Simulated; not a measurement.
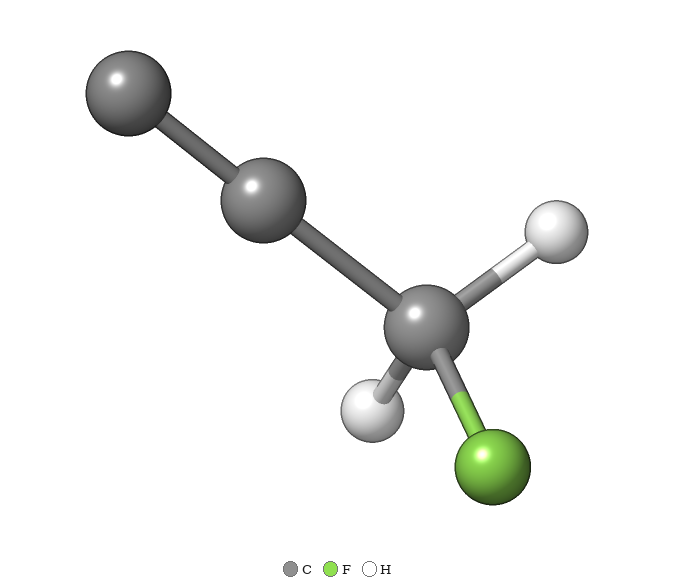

Every bond is drawn as one stick, whatever its order.

Charge 0, doublet.

Question: Give the formula.

Answer: C₃H₂F, 6 atoms: 3 carbon, 2 hydrogen and 1 fluorine.

Question: How many bonds of each kind are drawn?

Answer: 2 C–C, 2 C–H, 1 C–F.

Question: Name some functional groups or characteristic bonds that it holds.

Answer: Among them: C–F bond.

The parts below concern this one geometry. Atoms keep their numbers from picture to picture. Computed geometry: PBE0-D4/def2-TZVP optimisation. No frequency run is at hand to confirm it as a minimum.

### Shape

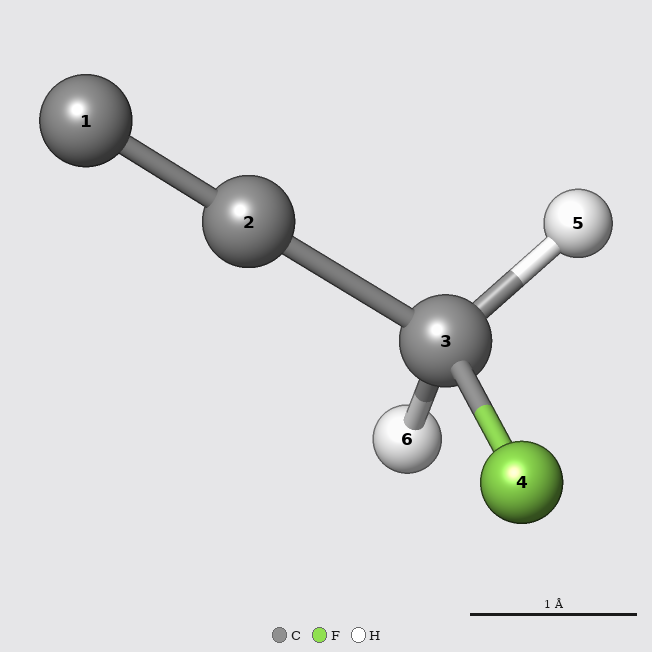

Atoms carry their numbers in the input. No frequency run is at hand to confirm it as a minimum.

Estimate the angles C1–C2–C3, C2–C3–F4, C2–C3–H5, F4–C3–H5, H5–C3–H6.

| angle | degrees |
| --- | --- |
| C1–C2–C3 | 178.6 |
| C2–C3–F4 | 111.2 |
| C2–C3–H5 | 110.0 |
| F4–C3–H5 | 108.3 |
| H5–C3–H6 | 109.0 |

### Electronic properties

No frequency run is at hand to confirm it as a minimum. Level of theory: UKS PBE0-D4/def2-TZVPP.

What does the calculation give?

- HOMO energy (Kohn–Sham orbital): −8.29 eV
- ⟨S²⟩ of the determinant: 0.786

### Dipole moment

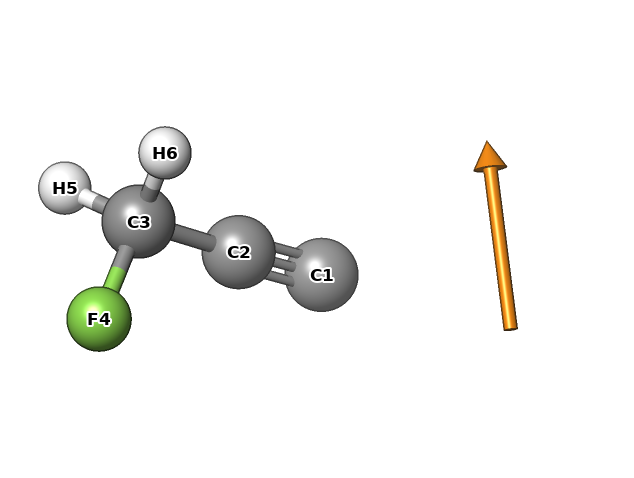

The arrow beside the molecule shows the direction of the dipole moment, from the negative to the positive end (its length means nothing). No frequency run is at hand to confirm it as a minimum. Level of theory: UKS PBE0-D4/def2-TZVP.

Question: Estimate the dipole moment.

Answer: 1.63 D; it points from the side of F4 to the side of H5, H6 (the outermost atoms at the two ends).

### Charges

The questions are on Mulliken charges. No frequency run is at hand to confirm it as a minimum. Method: UKS PBE0-D4/def2-TZVP.

Give the Mulliken charges atom by atom.

```json
{"atom": "C1", "value (e)": "0.08"}
{"atom": "C2", "value (e)": "−0.10"}
{"atom": "C3", "value (e)": "−0.04"}
{"atom": "F4", "value (e)": "−0.21"}
{"atom": "H5", "value (e)": "0.14"}
{"atom": "H6", "value (e)": "0.14"}
```

Mulliken values depend strongly on the basis set and can even reverse the polarity of a bond.

Wall times with 6 atoms in the input: PBE0-D4/def2-TZVPP, 5.5 s; PBE0-D4/def2-TZVP relaxation, 37 s. They ran on 2 threads of Arm Neoverse V2. Launch command: `dft run in.yaml --threads 2 --pin off --events-out ev --progress --plain --max-ram 4352MiB`. The times give a sense of scale, and aren't a controlled comparison. The hosts were shared, and the program was a development build.
